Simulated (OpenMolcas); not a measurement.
# CH$_{4}$S (charge +1): single-point calculation

CH$_{4}$S, charge +1, multiplicity 2, computed with FCI/STO-3G, ROHF (OpenMolcas 26.06).

The geometry is that of the parent species in another charge or spin state. The geometry comes from this level: PBE0-D4/def2-TZVP.

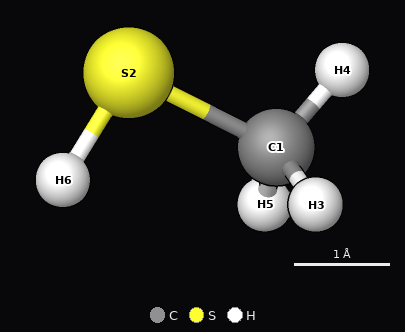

The structure as given in the input (ball-and-stick view, seen at a tilt; atoms are numbered from 1 in the order of the input). Bond lengths as drawn: C–H 1.09 Å, C–S 1.81 Å and H–S 1.34 Å.

**Summary**

```tsv
quantity	value
outcome	converged
total energy	−432.782087 hartree
basis functions	18
hardware	1 thread of Arm Neoverse V1, 24 GiB of memory available, shared host
wall time	64 s
peak memory	0.37 GiB
```

**Input file**
```
>>> EXPORT MOLCAS_PRINT=2

&GATEWAY
 BasLib = $CurrDir
 Coord = mol.xyz
 Basis = STO-3G
 Group = NoSym

&SEWARD

&RASSCF
 FileOrb = $CurrDir/step1.RasOrb
 Spin = 2
 Nactel = 13 0 0
 Inactive = 6
 Ras2 = 12
 CIRoot = 3 3 1
 OrbListing = Nothing
 CIOnly
```

**File mol.xyz**
```
6

C     -0.144730    -0.282510    -0.375110
S      0.565000     0.041950     1.253720
H     -1.183620     0.040360    -0.430010
H     -0.109440    -1.363350    -0.511920
H      0.439040     0.186520    -1.166170
H      0.433740     1.377050     1.229490
```

Command:
```bash
export MOLCAS_MEM=1860
pymolcas step2.input > step2.log
```

**The program's output**
```
--- Start Module: gateway ---

                                              &GATEWAY

                       available to each process: 1.9 GB of memory, 1 thread

 Basis Set     1 Label: C.STO-3G
 Basis set is read from library:.
 basistype.tbl is not found

 Basis Set     2 Label: S.STO-3G
 Basis set is read from library:.
 basistype.tbl is not found

 Basis Set     3 Label: H.STO-3G
 Basis set is read from library:.
 basistype.tbl is not found

++    Symmetry information:
      ---------------------

                    Character Table for C1

                             E
                    a        1  x, y, xy, Rz, z, xz, Ry, yz, Rx, I
--

++    Basis set information:
      ----------------------

      Basis set label: C.STO-3G.........

      Electronic valence basis set:
      ------------------
      Associated Effective Charge   6.000000 au
      Associated Actual Charge      6.000000 au
      Nuclear Model: Point charge

      Shell  nPrim  nBasis  Cartesian Spherical Contaminant
         s       6       2        X
         p       3       1        X

      Basis set label: S.STO-3G.........

      Electronic valence basis set:
      ------------------
      Associated Effective Charge  16.000000 au
      Associated Actual Charge     16.000000 au
      Nuclear Model: Point charge

      Shell  nPrim  nBasis  Cartesian Spherical Contaminant
         s       9       3        X
         p       6       2        X

      Basis set label: H.STO-3G.........

      Electronic valence basis set:
      ------------------
      Associated Effective Charge   1.000000 au
      Associated Actual Charge      1.000000 au
      Nuclear Model: Point charge

      Shell  nPrim  nBasis  Cartesian Spherical Contaminant
         s       3       1        X
--

++    Molecular structure info:
      -------------------------

                    ************************************************
                    **** Cartesian Coordinates / bohr, angstrom ****
                    ************************************************

     Center  Label                x              y              z                     x              y              z
        1      C1              -0.273500      -0.533867      -0.708855             -0.144730      -0.282510      -0.375110
        2      S2               1.067695       0.079274       2.369187              0.565000       0.041950       1.253720
        3      H3              -2.236718       0.076269      -0.812601             -1.183620       0.040360      -0.430010
        4      H4              -0.206812      -2.576358      -0.967389             -0.109440      -1.363350      -0.511920
        5      H5               0.829665       0.352472      -2.203742              0.439040       0.186520      -1.166170
        6      H6               0.819650       2.602247       2.323399              0.433740       1.377050       1.229490

                    ***************************************
                    *    InterNuclear Distances / bohr    *
                    ***************************************

               1 C1            2 S2            3 H3            4 H4            5 H5            6 H6
    1 C1       0.000000
    2 S2       3.413077        0.000000
    3 H3       2.058459        4.587258        0.000000
    4 H4       2.059869        4.450785        3.343787        0.000000
    5 H5       2.058460        4.587263        3.378500        3.343785        0.000000
    6 H6       4.497194        2.535551        5.055338        6.221002        5.055354        0.000000

                    *******************************************
                    *    InterNuclear Distances / angstrom    *
                    *******************************************

               1 C1            2 S2            3 H3            4 H4            5 H5            6 H6
    1 C1       0.000000
    2 S2       1.806122        0.000000
    3 H3       1.089289        2.427472        0.000000
    4 H4       1.090036        2.355254        1.769456        0.000000
    5 H5       1.089290        2.427475        1.787825        1.769455        0.000000
    6 H6       2.379813        1.341756        2.675170        3.292012        2.675178        0.000000

                    **************************************
                    *    Valence Bond Angles / degree    *
                    **************************************
                          Atom centers                 Phi
                      3 H3       1 C1       4 H4       108.57
                      3 H3       1 C1       5 H5       110.30
                      4 H4       1 C1       5 H5       108.57
--

            Nuclear Potential Energy             56.53514975 au

--- Stop Module: gateway /rc=_RC_ALL_IS_WELL_ ---

--- Start Module: seward ---

                                              &SEWARD

                       available to each process: 1.9 GB of memory, 1 thread

               SEWARD will generate:
                  Multipole Moment integrals up to order  2
                  Kinetic Energy integrals
                  Nuclear Attraction integrals (point charge)
                  One-Electron Hamiltonian integrals
                  Velocity integrals
                  Orbital angular momentum around (  0.6261  -0.0711   1.3659 )
                  Velocity quadrupole around (  0.6261  -0.0711   1.3659 )
                  Two-Electron Repulsion integrals

                   Integrals are discarded if absolute value <: 1.00E-14
                   Integral cutoff threshold is set to       <: 1.00E-16

            Nuclear Potential Energy             56.53514975 au

      Basis set specifications :
      Symmetry species         a
      Basis functions           18

--- Stop Module: seward /rc=_RC_ALL_IS_WELL_ ---

--- Start Module: rasscf ---

                                              &RASSCF

                       available to each process: 1.9 GB of memory, 1 thread

      Header of the ONEINT file:
      --------------------------

      OrdInt status: non-squared

      Cartesian coordinates in angstrom:
      -----------------------------------------------------
      No.  Label        X            Y            Z
      -----------------------------------------------------
       1   C1        -0.14473000  -0.28251000  -0.37511000
       2   S2         0.56500000   0.04195000   1.25372000
       3   H3        -1.18362000   0.04036000  -0.43001000
       4   H4        -0.10944000  -1.36335000  -0.51192000
       5   H5         0.43904000   0.18652000  -1.16617000
       6   H6         0.43374000   1.37705000   1.22949000
      -----------------------------------------------------
      Nuclear repulsion energy =   56.53514975

++    Wave function specifications:
      -----------------------------

      Number of closed shell electrons          12
      Number of electrons in active shells      13
      Max number of holes in RAS1 space          0
      Max nr of electrons in RAS3 space          0
      Number of inactive orbitals                6
      Number of active orbitals                 12
      Number of secondary orbitals               0
      Spin quantum number                      0.5
      State symmetry                             1
--

++    Orbital specifications:
      -----------------------

      Symmetry species                           1
                                                 a
      Frozen orbitals                            0
      Inactive orbitals                          6
      Active orbitals                           12
      RAS1 orbitals                              0
      RAS2 orbitals                             12
      RAS3 orbitals                              0
      Secondary orbitals                         0
      Deleted orbitals                           0
      Number of basis functions                 18
--

++    CI expansion specifications:
      ----------------------------

      Number of CSFs                        339768
      Number of determinants                731808
      Number of root(s) required                 3
      Root chosen for geometry opt.              3
      CI roots used                              1     2     3
      weights                                0.333 0.333 0.333
      highest root included in the CI            3
      max. size of the explicit Hamiltonian    200
--

++    Optimization specifications:
      ----------------------------

      RASSCF algorithm: Conventional
      Maximum number of macro iterations       200
      Maximum number of SX iterations          100
      Threshold for RASSCF energy            1.000E-08
      Threshold for max MO rotation          1.000E-01
      Threshold for max BLB element          1.000E-04
      Level shift parameter                  5.000E-01
      Make Quasi-Newton update
--

      The MO-coefficients are taken from the file:
      step1.RasOrb
      Title: RASSCF canonical orbitals for CASPT2

      Total molecular charge    1.00

      ************************************************************************************************************************
      *                                            Wave function control section                                             *
      ************************************************************************************************************************

                                         CASCI only, no orbital optimization will be done.
                                         -------------------------------------------------

          iter iter root      energy       change     param      element    value   shift minimum  type update hh:mm:ss
 Nr of preliminary CI iterations:  13
        1   1    0    0  -432.67132674    0.00E+00   0.00E+00    4  14 1  1.02E-02*  0.00   0.00    SX    NO    0:00:53

      ************************************************************************************************************************
                                                      Wave function printout:
                       occupation of active orbitals, and spin coupling of open shells (u,d: Spin up or down)
      ************************************************************************************************************************

      Note: transformation to natural orbitals
      has been made, which may change the order of the CSFs.

      printout of CI-coefficients larger than  0.05 for root  1
      energy=    -432.782087
      conf/sym  111111111111     Coeff  Weight
             1  222222u00000  -0.96376 0.92884
          1029  222022u00020  -0.06516 0.00425

      printout of CI-coefficients larger than  0.05 for root  2
      energy=    -432.663618
      conf/sym  111111111111     Coeff  Weight
             7  22222u200000   0.93890 0.88153
            43  2222u2200000   0.12056 0.01453
           115  22u222200000  -0.17863 0.03191
           151  2u2222200000  -0.06960 0.00484
          5222  22202u200020   0.06333 0.00401

      printout of CI-coefficients larger than  0.05 for root  3
      energy=    -432.568275
      conf/sym  111111111111     Coeff  Weight
             2  2222220u0000   0.06318 0.00399
            43  2222u2200000  -0.86967 0.75633
           115  22u222200000  -0.34012 0.11568
           151  2u2222200000   0.08196 0.00672
           295  2222ud20u000  -0.10014 0.01003
           643  2222022u0000  -0.09170 0.00841
          1693  2222uu2d0000  -0.07479 0.00559
          1696  2222uu20d000  -0.09118 0.00831
          2233  22u2u22d0000   0.05300 0.00281
         10262  2220u2200020  -0.05834 0.00340

      Natural orbitals and occupation numbers for root  1
      sym 1:   1.996177   1.983394   1.976069   1.974328   1.962508   1.970429   1.002231   0.038483   0.031804   0.023130
               0.022305   0.019141

      Natural orbitals and occupation numbers for root  2
      sym 1:   1.987674   1.981402   1.973403   1.974598   1.960553   1.004073   1.997918   0.031041   0.025544   0.022362
               0.022654   0.018778

      Natural orbitals and occupation numbers for root  3
      sym 1:   1.990728   1.980991   1.967521   1.974335   1.012337   1.951389   1.988613   0.040013   0.031094   0.021681
               0.023674   0.017623

      ************************************************************************************************************************
      *                                                    Final results                                                     *
      ************************************************************************************************************************

++    Final optimization conditions:
      ------------------------------

      Average CI energy                            -432.67132674
      RASSCF energy for state  3                   -432.56827479
      Super-CI energy                                 0.00000000
      RASSCF energy change                            0.00000000
      Max change in MO coefficients               0.000E+00
      Max non-diagonal density matrix element     0.000E+00
      Maximum BLB matrix element                  1.019E-02
      (orbital pair   4,  14 in symmetry   1)
      Norm of electronic gradient            3.226E-02
--

      Final state energy(ies):
      ------------------------

::    RASSCF root number  1 Total energy:   -432.78208710
::    RASSCF root number  2 Total energy:   -432.66361833
::    RASSCF root number  3 Total energy:   -432.56827479
      Von Neumann Entropy (Root   1) =  1.01333

      Mulliken population analysis for root number:  1
      -----------------------------------------------

++    Molecular charges:
      ------------------

      Mulliken charges per centre
      ---------------------------

                C1      S2      H3      H4      H5      H6
      Total    6.2587 15.2940  0.8504  0.8565  0.8504  0.8901

      N-E     -0.2587  0.7060  0.1496  0.1435  0.1496  0.1099

      Total electronic charge=   25.000000

      Total            charge=    1.000000
--

      Expectation values of various properties for root number:  1
      -----------------------------------------------------------

++    Molecular properties:
      ---------------------

      Charge (e):
                      =    1.0000
      Dipole Moment (debye):
      Origin of the operator (angstrom)=    0.3313   -0.0376    0.7228
                   X= -1.8691E-01               Y=  1.3172E+00               Z= -1.5046E-01           Total=  1.3388E+00
      Center of Charge (angstrom)
                     X=    0.29239450               Y=    0.23659517               Z=    0.69148364
      Quadrupole Moment (debye*angstrom):
      Origin of the operator (angstrom)=    0.3313   -0.0376    0.7228
                  XX= -1.5798E+01              XY=  5.1232E-01              XZ=  5.7682E-01              YY= -1.5004E+01
                  YZ=  1.3298E+00              ZZ= -1.4478E+01
      In traceless form (debye*angstrom)
                  XX= -1.0572E+00              XY=  7.6848E-01              XZ=  8.6523E-01              YY=  1.3436E-01
                  YZ=  1.9947E+00              ZZ=  9.2279E-01
--

      Mulliken spin population analysis for root number:  1
      ---------------------------------------------------

++    Molecular charges:
      ------------------

      Mulliken spin population per centre
      ---------------------------

                C1      S2      H3      H4      H5      H6
      Total   -0.0662  1.0591  0.0273  0.0021  0.0273 -0.0496

      Total electronic spin=    1.000000
--

      Von Neumann Entropy (Root   2) =  0.97080

      Mulliken population analysis for root number:  2
      -----------------------------------------------

++    Molecular charges:
      ------------------

      Mulliken charges per centre
      ---------------------------

                C1      S2      H3      H4      H5      H6
      Total    6.1941 15.4423  0.8373  0.8456  0.8373  0.8434

      N-E     -0.1941  0.5577  0.1627  0.1544  0.1627  0.1566

      Total electronic charge=   25.000000

      Total            charge=    1.000000
--

      Expectation values of various properties for root number:  2
      -----------------------------------------------------------

++    Molecular properties:
      ---------------------

      Charge (e):
                      =    1.0000
      Dipole Moment (debye):
      Origin of the operator (angstrom)=    0.3313   -0.0376    0.7228
                   X= -8.6819E-02               Y=  7.9707E-01               Z= -3.3100E-02           Total=  8.0246E-01
      Center of Charge (angstrom)
                     X=    0.31323264               Y=    0.12831326               Z=    0.71591679
      Quadrupole Moment (debye*angstrom):
      Origin of the operator (angstrom)=    0.3313   -0.0376    0.7228
                  XX= -1.6615E+01              XY=  6.4484E-02              XZ=  2.2989E+00              YY= -1.4080E+01
                  YZ=  8.5137E-01              ZZ= -1.2415E+01
      In traceless form (debye*angstrom)
                  XX= -3.3670E+00              XY=  9.6726E-02              XZ=  3.4484E+00              YY=  4.3505E-01
                  YZ=  1.2770E+00              ZZ=  2.9319E+00
--

      Mulliken spin population analysis for root number:  2
      ---------------------------------------------------

++    Molecular charges:
      ------------------

      Mulliken spin population per centre
      ---------------------------

                C1      S2      H3      H4      H5      H6
      Total    0.1684  0.7286  0.0175 -0.0068  0.0175  0.0747

      Total electronic spin=    1.000000
--

      Von Neumann Entropy (Root   3) =  1.01497

      Mulliken population analysis for root number:  3
      -----------------------------------------------

++    Molecular charges:
      ------------------

      Mulliken charges per centre
      ---------------------------

                C1      S2      H3      H4      H5      H6
      Total    6.2103 15.5631  0.8351  0.7443  0.8351  0.8122

      N-E     -0.2103  0.4369  0.1649  0.2557  0.1649  0.1878

      Total electronic charge=   25.000000

      Total            charge=    1.000000
--

      Expectation values of various properties for root number:  3
      -----------------------------------------------------------

++    Molecular properties:
      ---------------------

      Charge (e):
                      =    1.0000
      Dipole Moment (debye):
      Origin of the operator (angstrom)=    0.3313   -0.0376    0.7228
                   X= -1.0209E+00               Y=  8.6240E-01               Z= -2.0791E+00           Total=  2.4716E+00
      Center of Charge (angstrom)
                     X=    0.11875302               Y=    0.14191602               Z=    0.28994109
      Quadrupole Moment (debye*angstrom):
      Origin of the operator (angstrom)=    0.3313   -0.0376    0.7228
                  XX= -1.7011E+01              XY=  1.0057E+00              XZ=  1.8457E+00              YY= -1.2420E+01
                  YZ=  3.2766E+00              ZZ= -1.3039E+01
      In traceless form (debye*angstrom)
                  XX= -4.2813E+00              XY=  1.5086E+00              XZ=  2.7685E+00              YY=  2.6044E+00
                  YZ=  4.9149E+00              ZZ=  1.6769E+00
--

      Mulliken spin population analysis for root number:  3
      ---------------------------------------------------

++    Molecular charges:
      ------------------

      Mulliken spin population per centre
      ---------------------------

                C1      S2      H3      H4      H5      H6
      Total    0.3679  0.2221 -0.0216  0.1624 -0.0216  0.2908

      Total electronic spin=    1.000000
--

      Average orbitals are written to the RASORB file
      Natural orbitals for root   1 are written to the RASORB.1 file
      Natural orbitals for root   2 are written to the RASORB.2 file
      Natural orbitals for root   3 are written to the RASORB.3 file
      Spin density orbitals for root   1 are written to the SPDORB.1 file
      Spin density orbitals for root   2 are written to the SPDORB.2 file
      Spin density orbitals for root   3 are written to the SPDORB.3 file

--- Stop Module: rasscf /rc=_RC_ALL_IS_WELL_ ---
           step2.SpdOrb.1 step2.SpdOrb.2 step2.SpdOrb.3 xmldump
--- Module rasscf spent 1 minute 2 seconds ---

.##################.
.# Happy landing! #.
.##################.

    Timing: Wall=63.61 User=61.58 System=1.83
```
